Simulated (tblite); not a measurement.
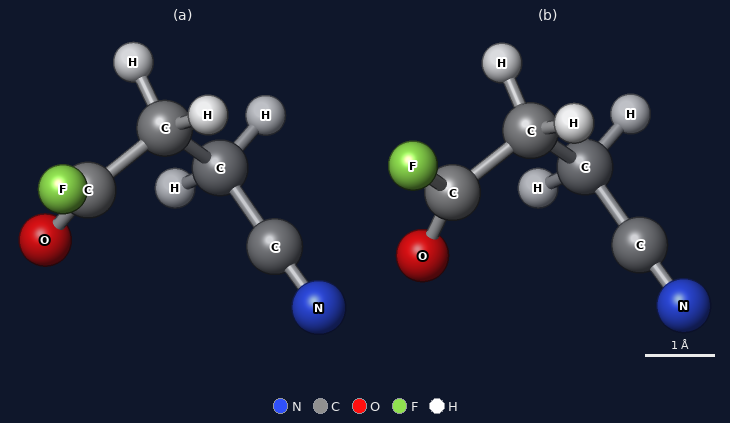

The structure of C₄H₄FNO before (left) and after (right) a relaxation, at one scale.

A ball-and-stick model, seen at a tilt.

All numbers below come from GFN2-xTB geometry optimisation, gas phase (tblite 0.8.0). 

> Summarise the run.

The atom that moves furthest after the best rigid fit is the F atom (0.43 Å). Largest moves by element: F 0.43 Å, O 0.32 Å, H 0.13 Å, N 0.12 Å, C 0.08 Å. Some distances before and after: C–O 1.214 → 1.177 Å, C–C 1.475 → 1.444 Å, C–F 1.346 → 1.363 Å, C–H 1.110 → 1.094 Å. Bond angles that change, for instance: C–C–F 117.1° → 110.1°, C–C–O 125.9° → 130.1°, O–C–F 117.0° → 119.7°. Among other motions, groups turn about C–C by about 25°. After 50 geometry steps the energy has fallen by 13.8 kJ/mol. The run took 0.15 s on 1 thread of Arm Neoverse V2, with other jobs on the host.
